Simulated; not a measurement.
# Calculations on CH₂NO₂

## 1. Relaxation

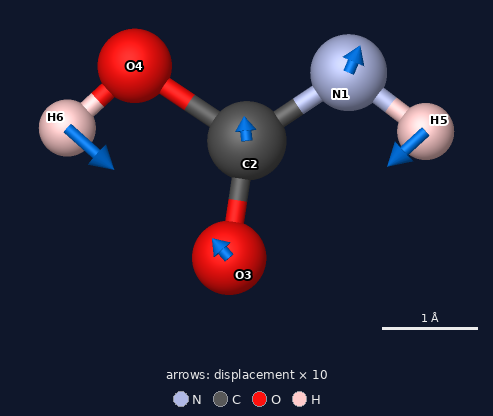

A relaxation of CH2NO2 (charge −1). The starting structure is drawn; blue arrows show the displacements, 10 times their true length. The two geometries are superimposed by the best rigid fit.

Style: ball-and-stick. Shown face on.

The run was meant to prepare an end point of a later path (torsion) calculation, from a guessed geometry; whether the relaxed structure still is that end point isn't judged here.

Method: RKS CAM-B3LYP-D4/def2-SVP.

Input file:
```yaml
crystal:
  periodic: [false, false, false]
  atoms:
    - { symbol: "N", position_ang: [1.11024, 0.08665, -0.64976] }
    - { symbol: C, position_ang: [-0.01404, -0.08843, -0.04122] }
    - { symbol: O, position_ang: [-0.83475, -1.02596, -0.0499] }
    - { symbol: O, position_ang: [-0.36052, 1.01249, 0.79241] }
    - { symbol: H, position_ang: [1.30456, -0.73344, -1.22989] }
    - { symbol: H, position_ang: [-1.20549, 0.7487, 1.17836] }
total_charge: -1
basis:
  gaussian: { orbitals: def2-SVP }
hamiltonian:
  xc: cam_b3lyp
  dispersion: d4
relax:
  f_tol: 0.015
  max_steps: 40
output:
  orbitals: {}
```

Command:
```bash
dft run input.yaml --threads 1 --pin off --max-ram 2048MiB --backend cpu --events-out ev --progress --plain --runs-dir out
```

> What happened in the run?

Over 4 accepted moves (5 points after the start) the energy falls by 0.81 kcal/mol. The largest force component goes from 0.98 to 0.012 eV/Å. The line search rejected the trial step at point 3 of the run, counted from 0. The largest move after the best rigid fit is that of H6, 0.067 Å. By element the largest moves are H 0.067 Å, N 0.031 Å, O 0.028 Å, C 0.027 Å. Some distances before and after: C2–O4 1.424 → 1.409 Å, N1–C2 1.290 → 1.304 Å, C2–O3 1.246 → 1.254 Å. Bond angles that change, for instance: C2–N1–H5 108.9° → 104.4°, C2–O4–H6 103.6° → 100.1°.

Limits of the set-up: the basis has no diffuse functions, which an anion needs.

## 2. Relaxation

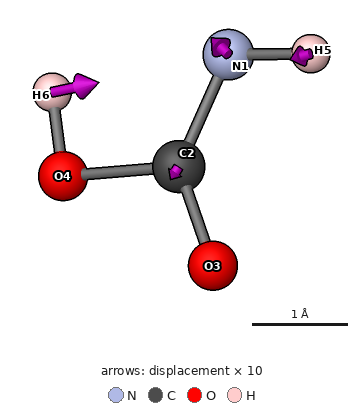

A relaxation of CH$_{2}$NO$_{2}$ (charge −1). The starting structure is drawn; purple arrows show the displacements, magnified 10 times. The two geometries are superimposed by the best rigid fit.

The picture is a ball-and-stick view, seen at a tilt.

The run was meant to prepare an end point of a later path (torsion) calculation, from a guessed geometry; whether the relaxed structure still is that end point isn't judged here.

Method: RKS CAM-B3LYP-D4/def2-SVP. Set-up: no spin polarisation; force threshold 0.015 eV/Å; at most 40 steps.

Q: Which element moves most?

A: Hydrogen: up to 0.059 Å, against 0.032 Å for nitrogen.

Q: Describe the change and its energy.

A: Over 3 accepted moves (4 points after the start) the energy falls by 0.84 kcal/mol. The largest force component goes from 1.4 to 0.0036 eV/Å. The line search rejected the trial step at point 3 of the run, counted from 0. The atom that moves furthest after the best rigid fit is H6 (0.059 Å). By element the largest moves are H 0.059 Å, N 0.032 Å, C 0.017 Å, O 0.008 Å. Among the contacts that change: N1–C2 1.290 → 1.318 Å, C2–O4 1.424 → 1.409 Å, C2–O3 1.246 → 1.237 Å. Bond angles that change, for instance: C2–O4–H6 103.6° → 100.7°, C2–N1–H5 108.9° → 106.3°. Cost: 8.2 s on 1 thread of Intel(R) Xeon(R) Platinum 8488C (Sapphire Rapids) (shared host), peak memory 0.23 GiB.

Limits of the set-up: the basis has no diffuse functions, which an anion needs.

## 3. Path

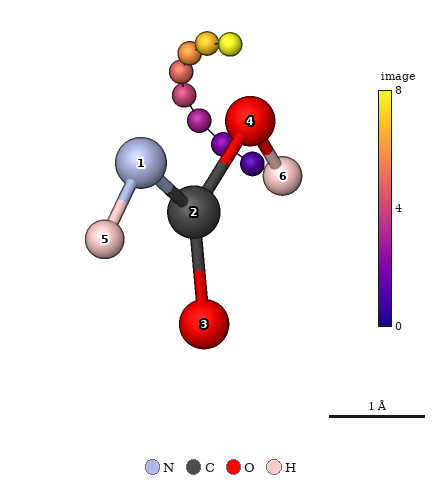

A nudged-elastic-band calculation for CH2NO2 (charge −1). Images are numbered from 0 (start) to 8 (end). The start is drawn whole; smaller spheres mark the moving atoms (H) in the later images, joined by lines and coloured by the number of the image. The picture is a ball-and-stick view, seen from a free direction.

Level of theory: RKS CAM-B3LYP-D4/def2-SVP. Set-up: 7 movable images; climbing image; force threshold 0.05 eV/Å; iteration limit 60; starting path by image-dependent pair potential.

Q: What moves, how far, and at what cost in energy?

A: The motion is a rotation about the C2–O4 bond by about 180°. No bond forms or breaks between the ends. Among the angles between lasting bonds that change up to the highest image: C2–O4–H6 100.1° → 103.9°. The energy climbs by 0.41 eV to image 4 and then falls by 0.45 eV, so the end point sits at −0.04 eV. The band converged in 7 iterations, with a climbing image at the top. At the top, the vibrational analysis gives one imaginary mode (525i cm⁻¹), as a transition state must have.

Limits of the set-up: the basis has no diffuse functions, which an anion needs.

Cost: 71 s on 1 thread of Intel(R) Xeon(R) Platinum 8488C (Sapphire Rapids) (shared host), peak memory 0.23 GiB.
